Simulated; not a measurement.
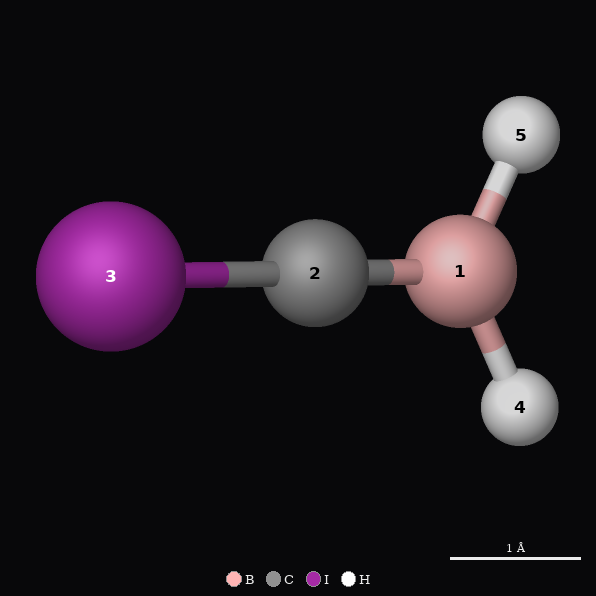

The atoms are numbered. The computed structure is the end point of a PBE0-D4/def2-TZVP optimisation. No frequency run is at hand to confirm it as a minimum.

Describe the coordination of atom 2.

Answer. C2 has 2 neighbours (B1 at 1.39, I3 at 1.95 Å); the arrangement is linear.

What is the geometry at B1?

Answer. B1 has 3 neighbours (C2 at 1.39, H4 at 1.20, H5 at 1.20 Å); the arrangement is trigonal planar.

Time and hardware: the PBE0-D4/def2-TZVP run behind this (5 atoms in its input) needed 16 s of wall time on 2 threads of Arm Neoverse V1. The host was shared with other jobs. The program was a development build.
